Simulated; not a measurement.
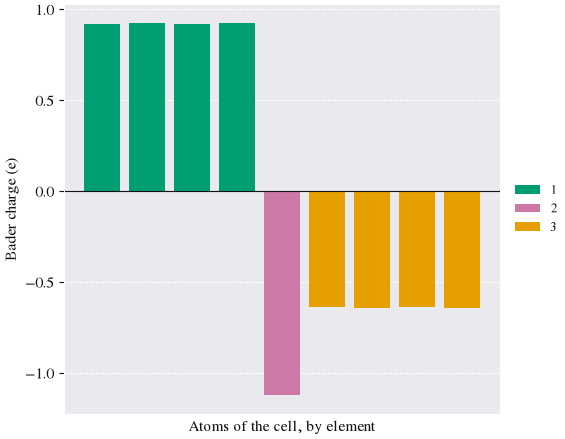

Bader charges of the atoms (positive: electrons lost).

Structure: Ce$_{4}$H$_{4}$Rh, space group I4/m, 9 atoms in the cell, a structure borrowed from another compound; a = 5.13 Å, b = 6.15 Å, c = 6.15 Å, α = 100.02°, β = 114.65°, γ = 65.35°.

Computed with an electronic-structure code: DFT with r2SCAN, PAW plane waves, no spin polarisation, 4×3×3 k mesh, 500 eV cutoff.

**Which number is which element?**

1 is Ce; 2 is Rh; 3 is H. The Bader charges are Ce +0.92 e, H −0.64 e and Rh −1.12 e.

The structure was built from a prototype or by substitution, so it need not be a known phase. The atoms aren't at rest in this cell (largest force 0.6 eV/Å), so the relaxed material can differ. The cell is at −10 GPa in this functional.

Timing: the run behind this (9 atoms in its input) took 2.3 min of wall time on one thread (processor not recorded). The program was a development build.
